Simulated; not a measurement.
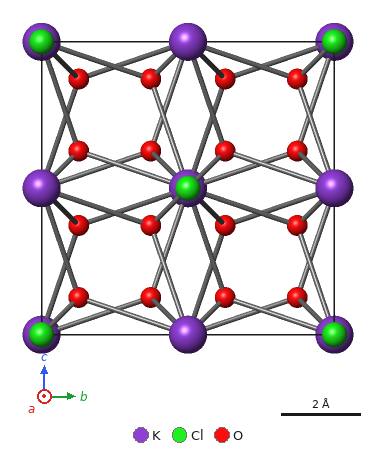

This is the input geometry for a relaxation of a crystal of KClO$_{4}$ (set up in F-43m). The picture is a ball-and-stick view of the conventional cell (4 times the calculation's cell), seen along the a axis. Lengths and directions refer to the drawn axes.

Case: the database's cell, atoms relaxed.

Theory: DFT PBEsol, scalar-relativistic, plane waves, PAW.

Input
```yaml
crystal:
  lattice:
    - [0.0, 3.735, 3.735]
    - [3.735, 0.0, 3.735]
    - [3.735, 3.735, 0.0]
  atoms:
    - { symbol: K, position: [0.5, 0.5, 0.5] }
    - { symbol: Cl, position: [0.0, 0.0, 0.0] }
    - { symbol: O, position: [0.127, 0.127, 0.127] }
    - { symbol: O, position: [0.619, 0.127, 0.127] }
    - { symbol: O, position: [0.127, 0.127, 0.619] }
    - { symbol: O, position: [0.127, 0.619, 0.127] }
basis:
  ecutwfc: 420
kpoints:
  mp_grid: { grid: [6, 6, 6] }
hamiltonian:
  xc: pbesol
scf:
  occupations: { method: gaussian, width: 0.02 }
output:
  forces: true
  stress: true
  eigenvalues: true
  write_density: true
  write_potential: true
  elf: true
  volumetric_format: npy
relax:
  adjacent_minimum: "off"
  f_tol: 0.01
  max_steps: 40
```

Launched with:
```bash
dft run input.yaml --threads 1 --pin off --max-ram 2560MiB --backend cpu --events-out ev --progress --plain --runs-dir out
```

> Predict the outcome.

After 4 accepted moves (5 points after the start) the energy has fallen by 375 meV per atom. The largest force component goes from 2.8 to 0.0007 eV/Å. 1 step only repeated the SCF at the same geometry. The largest moves, 0.19 Å, are those of O3, O4, O5 and O6. O4 goes along [−1 −1 1]. K and Cl stay in place. The cell doesn't change. Some distances before and after: Cl2–O3 1.643 → 1.458 Å, K1–O3 3.092 → 3.129 Å. Bond angles that change, for instance: K1–O4–Cl2 99.6° → 102.9°, K1–O4–K1 117.3° → 115.2°. The space group stays F-43m (No. 216).

History of the run:

```json
{"step": "0", "E − E(0), meV/atom": "0.00", "largest force component, eV/Å": "2.7968", "note": ""}
{"step": "1", "E − E(0), meV/atom": "-184.15", "largest force component, eV/Å": "2.3036", "note": ""}
{"step": "2", "E − E(0), meV/atom": "-272.06", "largest force component, eV/Å": "2.7305", "note": ""}
{"step": "3", "E − E(0), meV/atom": "-374.97", "largest force component, eV/Å": "0.0783", "note": ""}
{"step": "4", "E − E(0), meV/atom": "-375.09", "largest force component, eV/Å": "0.0008", "note": ""}
{"step": "5", "E − E(0), meV/atom": "-375.09", "largest force component, eV/Å": "0.0007", "note": "same geometry, SCF repeated"}
```

After the run, drawn alike:

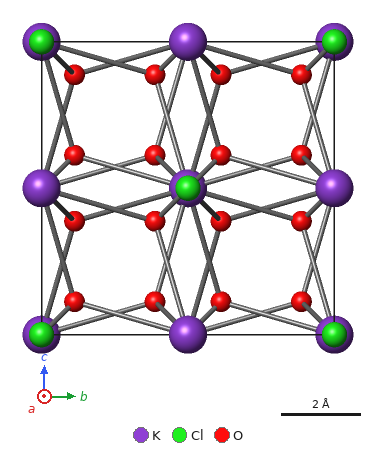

Run time: the PBEsol relaxation behind this (6 atoms in its input) took 24 s (wall time) on one thread of Arm Neoverse V2, with a peak memory of 0.33 GiB. The host was shared, and the program was a development build.
